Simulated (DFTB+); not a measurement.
# Energy and gradient calculation of CH$_{5}$NOSn

The run: energy and gradient calculation of CH$_{5}$NOSn, SMILES [NH2][SnH]1[CH2][O]1. Method and program: GFN2-xTB, R-SCC, dispersion built in (DFTB+ 25.1).

The geometry: force field.

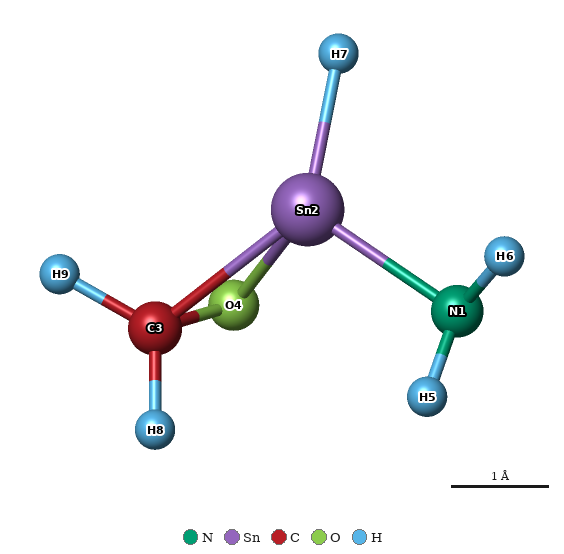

Fig. 1: The input geometry (ball-and-stick view, seen at a tilt; atoms are numbered from 1 in the order of the input). Sticks mark near contacts.

### The input (dftb_in.hsd)
```
Geometry = GenFormat {
  <<< "mol.gen"
}

Hamiltonian = xTB {
  Method = "GFN2-xTB"
  Charge = 0
  MaxSCCIterations = 100
  Mixer = Broyden {
    MixingParameter = 0.05
  }
}

Analysis {
  PrintForces = Yes
}

Options {
  WriteResultsTag = Yes
}

ParserOptions {
  ParserVersion = 14
}
```

### File mol.gen
```
9 C
N Sn C O H
   1  1     -0.327600      1.717300     -0.707600
   2  2     -0.098400      0.315900      0.722600
   3  3      0.385700     -1.578600     -0.073000
   4  4     -0.851200     -1.411000      0.041300
   5  5      0.259400      1.511900     -1.531000
   6  5     -0.024300      2.675600     -0.319300
   7  5     -0.849600      0.618200      2.265300
   8  5      0.788400     -1.586300     -1.124300
   9  5      0.806000     -2.309300      0.708800
```

Launch command:
```bash
dftb+ > dftb.out
```

### Log
```
|  DFTB+ development version (commit: a23bfb2)

Reading input file 'dftb_in.hsd'
Parser version: 14

--------------------------------------------------------------------------------

Processed input in HSD format written to 'dftb_pin.hsd'

Starting initialization...
--------------------------------------------------------------------------------
OpenMP threads:              1
Chosen random seed:          486158451
Current stacksize:           unlimited
Mode:                        Static calculation
Self consistent charges:     Yes
SCC-tolerance:                 0.100000E-04
Max. scc iterations:                    100
Shell resolved Hubbard:      Yes
Spin polarisation:           No
Nr. of up electrons:            12.000000
Nr. of down electrons:          12.000000
Periodic boundaries:         No
Electronic solver:           Relatively robust
Mixer:                       Broyden mixer
Mixing parameter:                  0.050000
Nr. of chrg. vec. in memory:            100
Max. SCC-cycles:                        100
tblite library version:      0.3.0
-> parametrization:          GFN2-xTB
-> repulsion:                Yes
-> dispersion:               Yes
-> halogen bonding:          No
-> electrostatics:           Yes
   -> isotropic:             Yes
   -> anisotropic:           Yes
   -> third-order:           Yes
Electronic temperature:              0.950045E-03 H      0.258520E-01 eV
Initial charges:             Set automatically (system chrg:   0.000E+00)
Included shells:             N:  s, p
                            Sn:  s, p, d
                             C:  s, p
                             O:  s, p
                             H:  s
Extra options:
                             Mulliken analysis
                             Force calculation
Force type                   original

--------------------------------------------------------------------------------

***  Geometry step: 0

 iSCC Total electronic   Diff electronic      SCC error
    1   -0.13493643E+02    0.00000000E+00    0.24339587E+01
    2   -0.13561092E+02   -0.13493643E+02    0.21503151E+01
    3   -0.13685874E+02   -0.67448932E-01    0.14153940E+01
    4   -0.13644330E+02   -0.12478220E+00    0.16819967E+01
    5   -0.13630715E+02    0.41544474E-01    0.11568099E+01
    6   -0.13617706E+02    0.13614629E-01    0.12046624E+01
    7   -0.13716727E+02    0.13009021E-01    0.49958965E+00
    8   -0.13730784E+02   -0.99020546E-01    0.10860991E+00
    9   -0.13730156E+02   -0.14057564E-01    0.10526490E+00
   10   -0.13730617E+02    0.62782820E-03    0.98839839E-01
   11   -0.13731208E+02   -0.46038512E-03    0.51218778E-01
   12   -0.13731280E+02   -0.59158702E-03    0.32983212E-01
   13   -0.13731802E+02   -0.71347060E-04    0.88866705E-02
   14   -0.13731802E+02   -0.52208192E-03    0.15267010E-01
   15   -0.13731863E+02   -0.49284992E-06    0.68509768E-02
   16   -0.13731865E+02   -0.60507242E-04    0.54283827E-02
   17   -0.13731866E+02   -0.21986604E-05    0.39548626E-02
   18   -0.13731865E+02   -0.14540841E-05    0.20371926E-03
   19   -0.13731866E+02    0.11211827E-05    0.24789298E-03
   20   -0.13731867E+02   -0.74475032E-06    0.74244831E-04
   21   -0.13731866E+02   -0.77153496E-06    0.68412659E-04
   22   -0.13731866E+02    0.95509064E-06    0.24093963E-04
   23   -0.13731865E+02    0.30509201E-06    0.69981413E-05

Total Energy:                      -13.6477623724 H         -371.3745 eV
Extrapolated to 0K:                -13.6477623724 H         -371.3745 eV
Total Mermin free energy:          -13.6477623724 H         -371.3745 eV
Force related energy:              -13.6477623724 H         -371.3745 eV

--------------------------------------------------------------------------------
--------------------------------------------------------------------------------
--------------------------------------------------------------------------------
Missing                                +       0.01 (100.0%)       0.01 (100.0%)
Total                                  =       0.01 (100.0%)       0.01 (100.0%)
--------------------------------------------------------------------------------
```

### File detailed.out
```
Fermi distribution function

Calculation with static geometry

********************************************************************************
 iSCC Total electronic   Diff electronic      SCC error
   23   -0.13731865E+02    0.30509201E-06    0.69981413E-05
********************************************************************************

 Total charge:    -0.00000000

 Atomic gross charges (e)
 Atom           Charge
    1      -0.36302239
    2       0.22349883
    3       0.14883561
    4      -0.41081686
    5       0.17051432
    6       0.14758570
    7       0.03980912
    8       0.02872452
    9       0.01487114

Nr. of electrons (up):     24.00000000
Atom populations (up)
 Atom       Population
    1       5.36302239
    2       3.77650117
    3       3.85116439
    4       6.41081686
    5       0.82948568
    6       0.85241430
    7       0.96019088
    8       0.97127548
    9       0.98512886

l-shell populations (up)
 Atom Sh.   l       Population
    1   1   0       1.40738718
    1   2   1       3.95563521
    2   1   0       1.86586811
    2   2   1       1.67819245
    2   3   2       0.23244061
    3   1   0       1.08820380
    3   2   1       2.76296059
    4   1   0       1.68659180
    4   2   1       4.72422506
    5   1   0       0.82948568
    6   1   0       0.85241430
    7   1   0       0.96019088
    8   1   0       0.97127548
    9   1   0       0.98512886

Orbital populations (up)
 Atom Sh.   l   m       Population  Label
    1   1   0   0       1.40738718  s
    1   2   1  -1       1.15519126  p_y
    1   2   1   0       1.20722422  p_z
    1   2   1   1       1.59321973  p_x
    2   1   0   0       1.86586811  s
    2   2   1  -1       0.36538491  p_y
    2   2   1   0       0.55086734  p_z
    2   2   1   1       0.76194020  p_x
    2   3   2  -2       0.06430796  d_xy
    2   3   2  -1       0.09598243  d_yz
    2   3   2   0       0.01787488  d_z2
    2   3   2   1      -0.00411486  d_xz
    2   3   2   2       0.05839020  d_x2-y2
    3   1   0   0       1.08820380  s
    3   2   1  -1       0.85416813  p_y
    3   2   1   0       0.97501349  p_z
    3   2   1   1       0.93377897  p_x
    4   1   0   0       1.68659180  s
    4   2   1  -1       1.55719606  p_y
    4   2   1   0       1.81958952  p_z
    4   2   1   1       1.34743948  p_x
    5   1   0   0       0.82948568  s
    6   1   0   0       0.85241430  s
    7   1   0   0       0.96019088  s
    8   1   0   0       0.97127548  s
    9   1   0   0       0.98512886  s

Fermi level:                        -0.3237603306 H           -8.8100 eV
Band energy:                       -12.8543367851 H         -349.7843 eV
TS:                                  0.0000000000 H            0.0000 eV
Band free energy (E-TS):           -12.8543367851 H         -349.7843 eV
Extrapolated E(0K):                -12.8543367851 H         -349.7843 eV
Input / Output electrons (q):     24.0000000000     24.0000000000

Energy H0:                         -13.7772392208 H         -374.8978 eV
Energy SCC:                          0.0453737644 H            1.2347 eV
Total Electronic energy:           -13.7318654564 H         -373.6631 eV
Repulsive energy:                    0.0885763368 H            2.4103 eV
Total energy:                      -13.6477623724 H         -371.3745 eV
Extrapolated to 0:                 -13.6477623724 H         -371.3745 eV
Total Mermin free energy:          -13.6477623724 H         -371.3745 eV
Force related energy:              -13.6477623724 H         -371.3745 eV

Non-constrained calculation

SCC converged

Total Forces
    1     -0.000294220920      0.046162532574     -0.013745066682
    2      0.069243692501      0.043129243836      0.042853310709
    3      0.057922061623     -0.033813741432      0.005817131312
    4     -0.102219898640     -0.030988748069     -0.018168144878
    5     -0.007330586009      0.004917789078      0.010732941336
    6     -0.010454024089     -0.036070111021     -0.017067149734
    7     -0.015614118641     -0.004396306231     -0.003473532402
    8      0.004897760674     -0.001716192377      0.019162339695
    9      0.003849333501      0.012775533642     -0.026111829356

Maximal derivative component:        0.102220E+00 au

Dipole moment:    1.33351189    0.37069496   -0.00854869 au
Dipole moment:    3.38944940    0.94221268   -0.02172861 Debye
```

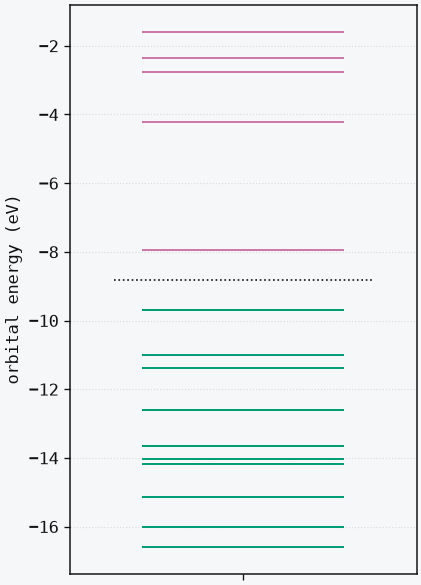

Fig. 2: Orbital energies near the frontier; the dotted line parts filled from empty levels, and levels within 0.02 eV of each other stand side by side. Highest filled −9.68 eV, lowest empty −7.94 eV, 1.74 eV apart.

### Summary

| quantity | value |
| --- | --- |
| outcome | converged |
| total energy | −13.647762 hartree |
| basis functions | 26 |
| largest force | 5.571 eV/Å |
| HOMO | −9.68 eV |
| LUMO | −7.94 eV |
| dipole moment | 3.52 D |
| hardware | 1 thread of Intel Xeon (Granite Rapids), 160 GiB of memory available, shared host |
| peak memory | 0.071 GiB |

Settings chosen away from the usual ones: mixer_damping.

The DFTB+ run behind this (9 atoms in its input) needed 0.04 s on one thread of Intel Xeon 6975P-C (Granite Rapids). The machine was shared, so the time is rough.
